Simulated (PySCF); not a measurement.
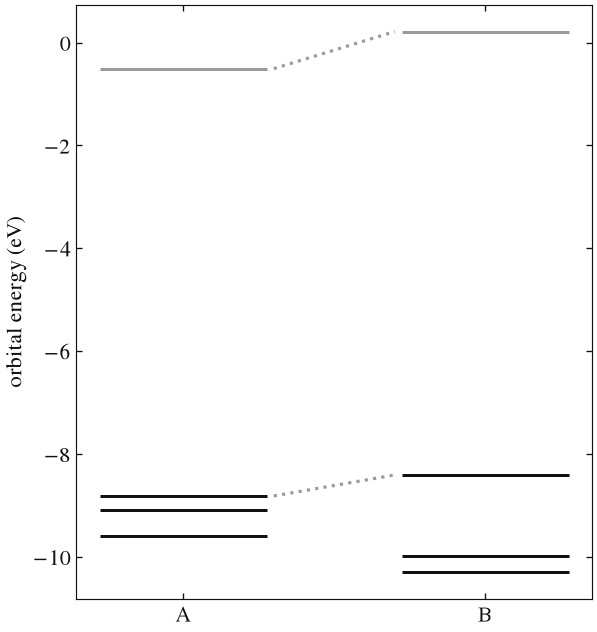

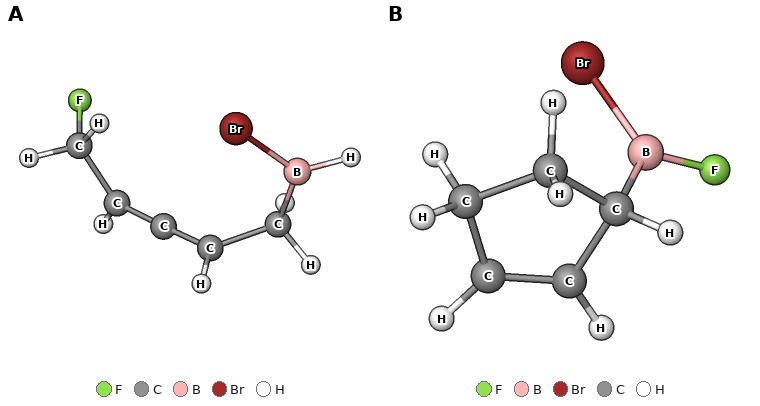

Related molecules: A is C₅H₇BBrF, SMILES FCC=C=CCBBr; B is C₅H₇BBrF, SMILES FB(Br)[C@@H]1C=CCC1. Frontier orbital energies, CAM-B3LYP/def2-SVPD, PySCF 2.14.0, at a GFN2-xTB geometry (no frequency check); drawn are at most three filled levels and, in grey, the LUMO with any level within 0.03 eV of it; dotted lines join the HOMOs and the LUMOs.

**What does the change do to the frontier levels?**

From A to B the HOMO rises by 0.41 eV and the LUMO rises by 0.72 eV, so the separation goes from 8.31 to 8.62 eV.

Caveats, for all or some of the runs: empty levels above zero depend strongly on the basis; one conformer of a flexible molecule; spin-orbit coupling is left out, and with Br it can shift these levels and split any degenerate set; the tight-binding geometry is rougher than a DFT one and adds to the error.

Timing: of two timed runs behind this (TDDFT CAM-B3LYP/def2-SVPD; inputs of 15 atoms), the shorter needed 2.2 min of wall time and the longer 2.4 min, on one thread of Arm Neoverse N1. The hosts were shared with other jobs.
